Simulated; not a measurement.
# Run report: CdSb₂C, single-point calculation

The run: single-point calculation of CdSb₂C (4 atoms in the cell). Method and program: DFT, PBEsol, plane waves, PAW, no spin polarisation.

The structure was built on a prototype by a generator; it need not be a known phase. The geometry comes from this level: r2SCAN. It belongs to a series of runs on one base structure; here: drawn settings. Figures and captions count atoms from 1; the log counts them from 0 in places.

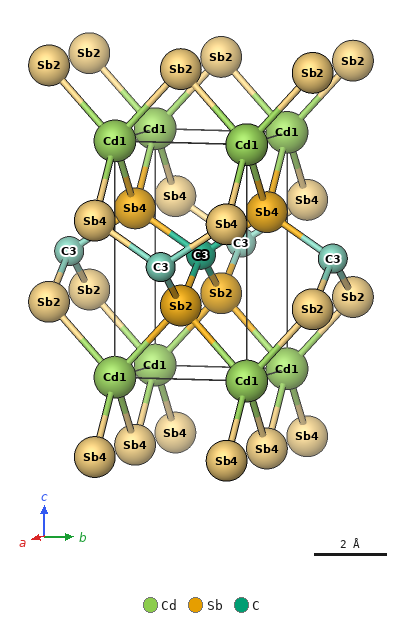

**Figure 1.** The structure (ball-and-stick view of the cell of the calculation, seen at an oblique angle; neighbours outside the cell are drawn fainter; atoms are numbered from 1 in the order of the input). An atom can appear more than once, as a periodic image. Near neighbours in the periodic cell (some may lie outside the picture): Cd has 4 Sb at 2.81 Å; Sb has 2 C at 2.29 Å and 2 Cd at 2.81 Å; C has 4 Sb at 2.29 Å.

**The input**
```yaml
crystal:
  lattice:
    - [3.8334338938, 0.0, 0.0]
    - [0.0, 3.8334338938, 0.0]
    - [0.0, 0.0, 6.6035399915]
  atoms:
    - { symbol: Cd, position: [0.0, 0.0, 0.0] }
    - { symbol: Sb, position: [0.0, 0.5, 0.311403771] }
    - { symbol: C, position: [0.5, 0.5, 0.5] }
    - { symbol: Sb, position: [0.5, 0.0, 0.688596229] }
kpoints:
  mp_grid: { grid: [4, 4, 4] }
hamiltonian:
  xc: pbesol
scf:
  occupations: { method: fermi_dirac, width: 0.02 }
output:
  optics:
    e_range: [0, 10]
    de: 0.1
    sigma: 0.25
    scissors: 0
    scheme: gaussian
    drude_damping: 0.05
    bands: { spectra_wanted_up_to: 10 }
```

Hardware: 4 threads of Arm Neoverse V1, 24 GiB of memory available, shared host.

Command:
```bash
dft run input.yaml --threads 4 --pin off --max-ram 3686MiB --backend cpu --events-out ev --progress --plain --runs-dir out
```

**What the program printed**
```
Engine: dft, aarch64-unknown-linux-gnu
Pseudopotentials: kind: paw
Pseudopotential: Cd, paw, valence charge 20, recommended cutoff 420 eV (normal), Cd.paw
Pseudopotential: Sb, paw, valence charge 15, recommended cutoff 420 eV (normal), Sb.paw
Pseudopotential: C, paw, valence charge 4, recommended cutoff 420 eV (normal), C.paw
Functional definition: PBEsol
  exchange = pbesol_x
  correlation = pbesol_c
Crystal: 4 atoms, lattice volume = 97.040 Å³
Basis set: ecut = 420 eV, 1871 PW (Γ)
Bands: 33, of which v1, the nominal top of the filled ones, is band 27 counted from 1 (26 counted from 0)
Symmetry: 8 space group operations
Space group: P-4m2 (ITA 115), of the structure as read, at distance tolerance 4.6e-5 Å
k-points: 18 of 64 (time reversal used)
Non-local potential: Cd, projectors of the file, l = 0: 3, l = 1: 2, l = 2: 2, l = 3: 1
Non-local potential: Sb, projectors of the file, l = 0: 2, l = 1: 2, l = 2: 2, l = 3: 2
Non-local potential: C, projectors of the file, l = 0: 2, l = 1: 2, l = 2: 1
PAW form: soft (Blöchl's): semilocal exchange-correlation on the pseudo side does not see the compensation charge
PAW frozen core: Cd, regenerated for the run's functional, and the local potential with it (the file was generated under x = pbe(κ = 0.804, μ = 0.2195149727645171), c = pbe(β = 0.06672455060314922))
PAW frozen core: Sb, regenerated for the run's functional, and the local potential with it (the file was generated under x = pbe(κ = 0.804, μ = 0.2195149727645171), c = pbe(β = 0.06672455060314922))
PAW frozen core: C, regenerated for the run's functional, and the local potential with it (the file was generated under x = pbe(κ = 0.804, μ = 0.2195149727645171), c = pbe(β = 0.06672455060314922))
PAW one-centre angular grid: Cd, 590 points (default); XC on 64 Gauss nodes
PAW one-centre angular grid: Sb, 590 points (default); XC on 64 Gauss nodes
PAW one-centre angular grid: C, 110 points (default); XC on 64 Gauss nodes
Initial density: superposition of atomic densities (neutral atoms: chi_scale 0, normalization atom), corrected by the library's trained network
Initial wavefunctions: pseudopotential atomic-orbital guess
Functional: x = pbesol(κ = 0.804, μ = 0.12345679012345678), c = pbesol(β = 0.046)
SCF iter   1: F=—  HF=-21243.851371 eV  |F-HF|=—  |Δ(HF+E_count)|=         —  Δρ=8.17e-3  dr2=6.66e-2  ethr=1.77e-3  ⟨swp⟩=6.5  Hψ=2557  notcnv=0
preconditioner: auto → LDOS  [insulator: Δε(μ)=0.052 eV  Ē_g=9.947 eV  σ=0.020 eV  W_gap=0.52  n_scr=20 (ndim 8)  ℏωp=19.2 eV  f_vac=0.032  D(μ)=1.12/eV (n_scr^D=2)  ε∞_Penn≈4.7  β→1.0]
SCF iter   2: F=—  HF=-21243.839683 eV  |F-HF|=—  |Δ(HF+E_count)|=   1.17e-2  Δρ=5.05e-3  dr2=2.27e-2  ethr=1.23e-4  ⟨swp⟩=3.0  Hψ=1323  notcnv=0  defer=15
SCF iter   3: F=—  HF=-21243.833016 eV  |F-HF|=—  |Δ(HF+E_count)|=   6.67e-3  Δρ=1.37e-3  dr2=1.58e-3  ethr=4.20e-5  ⟨swp⟩=2.9  Hψ=1203  notcnv=0  defer=15
SCF iter   4: F=—  HF=-21243.832570 eV  |F-HF|=—  |Δ(HF+E_count)|=   4.46e-4  Δρ=2.83e-4  dr2=8.51e-5  ethr=2.93e-6  ⟨swp⟩=2.0  Hψ=1107  notcnv=0  defer=15
SCF iter   5: F=—  HF=-21243.832559 eV  |F-HF|=—  |Δ(HF+E_count)|=   1.07e-5  Δρ=9.03e-5  dr2=7.62e-6  ethr=1.58e-7  ⟨swp⟩=2.8  Hψ=1050  notcnv=0  defer=15
SCF iter   6: F=—  HF=-21243.832503 eV  |F-HF|=—  |Δ(HF+E_count)|=   5.62e-5  Δρ=3.07e-5  dr2=9.04e-7  ethr=1.41e-8  ⟨swp⟩=2.0  Hψ=993  notcnv=0  defer=15
SCF iter   7: F=—  HF=-21243.832511 eV  |F-HF|=—  |Δ(HF+E_count)|=   7.74e-6  Δρ=6.58e-6  dr2=4.63e-8  ethr=1.67e-9  ⟨swp⟩=3.0  Hψ=1096  notcnv=0  defer=15
SCF iter   8: F=—  HF=-21243.832511 eV  |F-HF|=—  |Δ(HF+E_count)|=   1.65e-8  Δρ=8.66e-7  dr2=1.05e-9  ethr=8.57e-11  ⟨swp⟩=2.0  Hψ=804  notcnv=0  defer=15
SCF iter   9: F=—  HF=-21243.832511 eV  |F-HF|=—  |Δ(HF+E_count)|=  2.73e-10  Δρ=1.15e-7  dr2=1.33e-11  ethr=1.95e-12  ⟨swp⟩=2.1  Hψ=754  notcnv=0  defer=15
SCF iter  10: F=-21243.832511 eV  HF=-21243.832511 eV  |F-HF|=3.64e-12  |Δ(HF+E_count)|=    0.00e0  Δρ=4.53e-8  dr2=1.65e-12  ethr=1.00e-12  ⟨swp⟩=6.9  Hψ=1687  notcnv=0
SCF 1 converged in 10 iterations: F = -21243.832511 eV  dr2 = 1.65e-12
  greatest PAW one-centre occupation: 1.000 electrons in one spin orbital (limit 2), on the Cd atom at site 0 (counted from 0), in its partial waves of l = 0
```

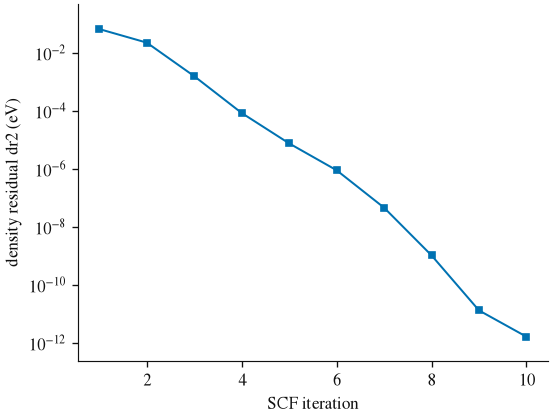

**Figure 2.** Convergence of the self-consistent field: density residual dr2 against the SCF iteration. The residual falls at every step.

```
NSCF: frozen V_eff on 18 k-points
Optics k sum: 0 of 18 k-points
Optics k sum: 1 of 18 k-points
Optics k sum: 2 of 18 k-points
Optics k sum: 3 of 18 k-points
Optics k sum: 4 of 18 k-points
Optics k sum: 5 of 18 k-points
Optics k sum: 6 of 18 k-points
Optics k sum: 7 of 18 k-points
Optics k sum: 8 of 18 k-points
Optics k sum: 9 of 18 k-points
Optics k sum: 10 of 18 k-points
Optics k sum: 11 of 18 k-points
Optics k sum: 12 of 18 k-points
Optics k sum: 13 of 18 k-points
Optics k sum: 14 of 18 k-points
Optics k sum: 15 of 18 k-points
Optics k sum: 16 of 18 k-points
Optics k sum: 17 of 18 k-points
Optics k sum: 18 of 18 k-points
Optics k sum: 0 of 18 k-points
Optics k sum: 1 of 18 k-points
Optics k sum: 2 of 18 k-points
Optics k sum: 3 of 18 k-points
Optics k sum: 4 of 18 k-points
Optics k sum: 5 of 18 k-points
Optics k sum: 6 of 18 k-points
Optics k sum: 7 of 18 k-points
Optics k sum: 8 of 18 k-points
Optics k sum: 9 of 18 k-points
Optics k sum: 10 of 18 k-points
Optics k sum: 11 of 18 k-points
Optics k sum: 12 of 18 k-points
Optics k sum: 13 of 18 k-points
Optics k sum: 14 of 18 k-points
Optics k sum: 15 of 18 k-points
Optics k sum: 16 of 18 k-points
Optics k sum: 17 of 18 k-points
Optics k sum: 18 of 18 k-points
Optics k sum: 0 of 18 k-points
Optics k sum: 1 of 18 k-points
Optics k sum: 2 of 18 k-points
Optics k sum: 3 of 18 k-points
Optics k sum: 4 of 18 k-points
Optics k sum: 5 of 18 k-points
Optics k sum: 6 of 18 k-points
Optics k sum: 7 of 18 k-points
Optics k sum: 8 of 18 k-points
Optics k sum: 9 of 18 k-points
Optics k sum: 10 of 18 k-points
Optics k sum: 11 of 18 k-points
Optics k sum: 12 of 18 k-points
Optics k sum: 13 of 18 k-points
Optics k sum: 14 of 18 k-points
Optics k sum: 15 of 18 k-points
Optics k sum: 16 of 18 k-points
Optics k sum: 17 of 18 k-points
Optics k sum: 18 of 18 k-points
Optics k sum: 0 of 18 k-points
Optics k sum: 1 of 18 k-points
Optics k sum: 2 of 18 k-points
Optics k sum: 3 of 18 k-points
Optics k sum: 4 of 18 k-points
Optics k sum: 5 of 18 k-points
Optics k sum: 6 of 18 k-points
Optics k sum: 7 of 18 k-points
Optics k sum: 8 of 18 k-points
Optics k sum: 9 of 18 k-points
Optics k sum: 10 of 18 k-points
Optics k sum: 11 of 18 k-points
Optics k sum: 12 of 18 k-points
Optics k sum: 13 of 18 k-points
Optics k sum: 14 of 18 k-points
Optics k sum: 15 of 18 k-points
Optics k sum: 16 of 18 k-points
Optics k sum: 17 of 18 k-points
Optics k sum: 18 of 18 k-points
Optics k sum: 0 of 18 k-points
Optics k sum: 1 of 18 k-points
Optics k sum: 2 of 18 k-points
Optics k sum: 3 of 18 k-points
Optics k sum: 4 of 18 k-points
Optics k sum: 5 of 18 k-points
Optics k sum: 6 of 18 k-points
Optics k sum: 7 of 18 k-points
Optics k sum: 8 of 18 k-points
Optics k sum: 9 of 18 k-points
Optics k sum: 10 of 18 k-points
Optics k sum: 11 of 18 k-points
Optics k sum: 12 of 18 k-points
Optics k sum: 13 of 18 k-points
Optics k sum: 14 of 18 k-points
Optics k sum: 15 of 18 k-points
Optics k sum: 16 of 18 k-points
Optics k sum: 17 of 18 k-points
Optics k sum: 18 of 18 k-points
output.optics: what the bands over the 54 summed would add to eps1, eps2 and the energy-loss function is held between a lower and an upper bound (7 Lanczos steps). eps1, eps2 and their loss function (loss_summed_bands) are given on every row as the summed bands alone make them. Along an axis, on a row where the two bounds hold the loss function to about 1 % of the greater of itself and 0.5 % of |1/eps|, its cell (loss_completed) is given, with the completed eps1 and eps2 that it is formed of (a cell that is left empty reads nan in the table and null in the record). The two bounds hold it so along every axis on all 100 rows up to 10.000 eV. The run works to bound the rows up to 10.000 eV and no higher ones: a peak of the loss function over that energy may be left empty with no warning. To have the run work for it, set output.optics.bands.spectra_wanted_up_to to a higher energy. perfect_screening_sum, loss_f_sum_n_eff and, beside carriers, perfect_screening_limit are those of loss_summed_bands: over the bounded function the two sums would run over rows that are not all bounded, and lack what the bands left out lay past the top of the energy grid. Bounded is said of the bands left out alone, which are those that the basis at basis.ecutwfc holds: it says nothing of that cutoff, of the k-point mesh, of what the sum inside its cells errs by (eps2_relative_error), of the factors of all_electron_strengths, nor of how far the SCF is converged. The bands left out are taken at the k-points, and what their mean over the points' cells stands off that by is in neither bound: the run's estimate of it, which the test of a row counts in, is 0.12 % of |eps| at the most among the values given; where the mean stood off by over 0.5 % the points' spread read 0.1 to 3 times that
SCF converged after 10 iterations
Free energy (F): -21243.832511 eV
Harris-Foulkes:  -21243.832511 eV  (|F-HF|=3.64e-12)
Internal energy: -21243.830470 eV  (E = F + TS)
E sigma→0 (E₀):  -21243.831491 eV
Entropy (-TS):   -0.002041 eV (-0.510 meV/atom)
Fermi energy:    10.358620 eV
--- Per-component energies (eV) ---
  E_band       = -826.597601
  E_kinetic    = 1001.331338
  E_local      = -7111.637197  (includes V_loc(G=0)·N_el)
  E_nonlocal   = 792.461749
  E_hartree    = 3248.194815
  E_xc         = -496.431127
  E_vxc        = -471.429805  (∫ρ·V_xc dr)
  E_paw        = -13107.609923  (= ΣΔE_a)
  E_vpaw       = -1533.713256  (= ΣTr[D̂ρ^β])
  E_aug_tail   = 0.000013  (compensation charges beyond the density's cutoff)
  E_ewald      = -5571.166912
  E_core_change = 1.026774  (= ΣΔE_core)
  E_smearing   = -0.002041  (= −TS)
  E_closure    = 0.000000  (closes the sum)
  Σ components = -21243.832511   (vs F -21243.832511, Δ=0.00e0)
--- Band table (eV; the first three rows and the last of 18) ---
  k-point 0: bands = ["-93.1801", "-54.2697", "-54.2697", "-54.2497", "-19.5054", "-19.4934", "-19.4692", "-19.4607", "-19.4607", "-19.4592", "-19.4232", "-19.4232", "-19.4160", "-19.4083", "-3.8296", "-0.3209", "0.7401", "0.7410", "0.7410", "0.9403", "0.9499", "1.9817", "6.0780", "6.0780", "7.8526", "8.6974", "10.4419", "11.1536", "11.1536", "12.3605", "12.9664", "12.9664", "14.4336"]
  k-point 1: bands = ["-93.1801", "-54.2697", "-54.2697", "-54.2497", "-19.5051", "-19.4937", "-19.4692", "-19.4608", "-19.4608", "-19.4593", "-19.4232", "-19.4232", "-19.4162", "-19.4082", "-3.7879", "-0.5348", "0.6069", "0.7376", "0.7376", "0.8142", "0.9403", "2.8188", "6.1307", "6.1307", "6.7851", "9.2032", "10.3045", "10.7073", "10.7073", "12.9863", "13.6455", "13.6455", "14.6203"]
  k-point 2: bands = ["-93.1801", "-54.2697", "-54.2697", "-54.2497", "-19.5047", "-19.4940", "-19.4691", "-19.4609", "-19.4609", "-19.4593", "-19.4231", "-19.4231", "-19.4163", "-19.4081", "-3.7434", "-0.7443", "0.5161", "0.7341", "0.7341", "0.8025", "0.9403", "3.7317", "5.7662", "6.1862", "6.1862", "9.4383", "10.1821", "10.3863", "10.3863", "14.1478", "14.2813", "14.2813", "14.3316"]
  k-point 17: bands = ["-93.1801", "-54.2706", "-54.2706", "-54.2496", "-19.4858", "-19.4746", "-19.4746", "-19.4668", "-19.4668", "-19.4448", "-19.4414", "-19.4196", "-19.4012", "-19.4012", "-1.1326", "-0.2529", "-0.2529", "0.7201", "0.7809", "0.9890", "1.4113", "1.4113", "5.2659", "5.8658", "6.0830", "6.3086", "6.3086", "11.8671", "12.5903", "12.5903", "12.8800", "13.4920", "14.2784"]
```

**File optics_head.txt**
```
# E[eV]	eps2_interband_xx	eps2_interband_yy	eps2_interband_zz	eps2_interband_xy	eps2_interband_xz	eps2_interband_yz	eps1_interband_xx	eps1_interband_yy	eps1_interband_zz	eps1_interband_xy	eps1_interband_xz	eps1_interband_yz	eps2_xx	eps2_yy	eps2_zz	eps2_xy	eps2_xz	eps2_yz	eps1_xx	eps1_yy	eps1_zz	eps1
# format = dft-optics/6
# intraband_term = drude
# n_periodic_directions = 3
# eps1_interband_at_0(xx yy zz xy xz yz) = 272.778845 272.778845 79.679246 0.000000 0.000000 0.000000
# eps1_interband_at_0_completed(xx yy zz) = 272.944009 272.944009 79.843586
# k_sum = mesh_cells
# eps2_relative_error = 0.0020
# drude_weight_relative_error = 0.1352
# eps1_interband_at_0_relative_error = 0.0500
# f_sum_interband_n_eff(xx yy zz) = 21.616223 21.616223 22.555436
# f_sum_interband_n_eff_momentum_only(xx yy zz) = 15.330139 15.330139 16.180004
# fermi_ev = 10.106062
# fermi_mp_grid = 4 4 4
# fermi_mp_shift = 0 0 0
# occupation_method = fermi_dirac
# smearing_width_ev = 2e-2
# drude_damping_ev = 5e-2
# drude_plasma_energy_squared_ev2(xx yy zz xy xz yz) = 15.273471 15.273471 4.552280 0.000000 0.000000 0.000000
# drude_plasma_energy_ev(xx yy zz) = 3.908129 3.908129 2.133607
# f_sum_intraband_n_eff(xx yy zz) = 1.074919 1.074919 0.320381
# unresolved_interband_energy_squared_ev2(xx yy zz xy xz yz) = 0.000000 0.000000 0.000000 0.000000 0.000000 0.000000
# f_sum_unresolved_interband_n_eff(xx yy zz) = 0.000000 0.000000 0.000000
# f_sum_n_eff(xx yy zz) = 22.691142 22.691142 22.875817 of n_electrons = 54.000000
# loss_f_sum_n_eff(xx yy zz) = 22.686684 22.686684 22.869791
# perfect_screening_sum(xx yy zz) = 1.000000 1.000000 1.000000
# perfect_screening_sum_on_rows(xx yy zz) = 0.999971 0.999971 0.999815
# perfect_screening_limit(xx yy zz) = 1.000000 1.000000 1.000000
# the maxima of the summed bands' own loss function (the loss_summed_bands columns) are measured between the rows too: peak_sampling_summed_bands says what part of their heights the rows count for, and missed_extrema_summed_bands lists those of which they count for under four fifths, the half width
# peak_sampling_summed_bands_xx(least_part_sampled least_sampled_at_ev n_extrema n_missed) = 9.981236e-1 3.1832087606623816 5 0
# peak_sampling_summed_bands_yy(least_part_sampled least_sampled_at_ev n_extrema n_missed) = 9.981236e-1 3.183208760662383 5 0
# peak_sampling_summed_bands_zz(least_part_sampled least_sampled_at_ev n_extrema n_missed) = 9.938535e-1 7.03150478346406 5 0
# peak_sampling_completed and missed_extrema_completed say the same of the loss function that is bounded in the bands left out (the loss_completed columns), of its maxima between two points that are bounded alone
# peak_sampling_completed_xx(least_part_sampled least_sampled_at_ev n_extrema n_missed) = 9.964223e-1 3.176997670935126 5 0
# peak_sampling_completed_yy(least_part_sampled least_sampled_at_ev n_extrema n_missed) = 9.964223e-1 3.1769976709351258 5 0
# peak_sampling_completed_zz(least_part_sampled least_sampled_at_ev n_extrema n_missed) = 9.967334e-1 0.815690921621388 5 0
# n_bands = 54
# n_bands_set_by = photon_energy
# the loss_summed_bands columns' heights are not shown to be converged in n_bands (drawn for output.optics.bands)
# valid_up_to_ev = 15.730095
# evaluated_top_ev = 124.500000
# all_electron_strengths = true
# band_completion = completed
# the eps1, eps2 and loss_summed_bands columns, and eps_inf_summed_bands or eps1_interband_at_0, are the summed bands' own on every row. eps_inf is eps_inf_completed where that is given along all three axes. loss_summed_bands is the loss function of that eps1 and eps2 (beside carriers the total's).
# response = whole
# tolerance = 0.01
# method = lanczos_chains
# lanczos_steps = 7
# chains_run = together
# ended_by = wanted_rows_settled
# boundable_up_to_ev = 15.730091
# wanted_up_to_ev = 10.000000
# the run works to bound the rows up to wanted_up_to_ev and no higher ones, so that a peak of the completed columns over that energy may read nan with no warning: a higher spectra_wanted_up_to under output.optics.bands (a deck at auto types it in the place of auto) has the run work for it too
# change_inside_cells = 0.0012 (estimated)
# the bands left out are taken at the k-points, and what their mean over the points' cells stands off that by is in neither bound: this much, as a part of |eps| at the most among the values given, which the test of a row counts in (under method = linear_solves it holds an estimate of how far a sum a
# bound_at_0(xx yy zz) = bounded bounded bounded
# rows_by_bound_xx(bounded bounds_too_wide limited_by_band_error limited_by_mesh_spread above_boundable_range not_finite) = 100 0 0 0 0 0
# rows_by_bound_yy(bounded bounds_too_wide limited_by_band_error limited_by_mesh_spread above_boundable_range not_finite) = 100 0 0 0 0 0
# rows_by_bound_zz(bounded bounds_too_wide limited_by_band_error limited_by_mesh_spread above_boundable_range not_finite) = 100 0 0 0 0 0
# bounded_ranges_ev_xx = 0.100000-10.000000
# bounded_ranges_ev_yy = 0.100000-10.000000
# bounded_ranges_ev_zz = 0.100000-10.000000
```

**Summary**

- outcome: converged
- space group (tolerance 0.01 Å): P-4m2 (115)
- electrons treated: 54
- free energy: −21243.8325 eV
- Fermi energy: 10.359 eV
- band gap: none (metallic)
- wall time: 1.8 min (CPU time 7.2 min)
- peak memory: 0.89 GiB

**Remarks**

Settings chosen away from the usual ones: drawn settings. The program warns: the optical spectrum is taken on partly filled bands.
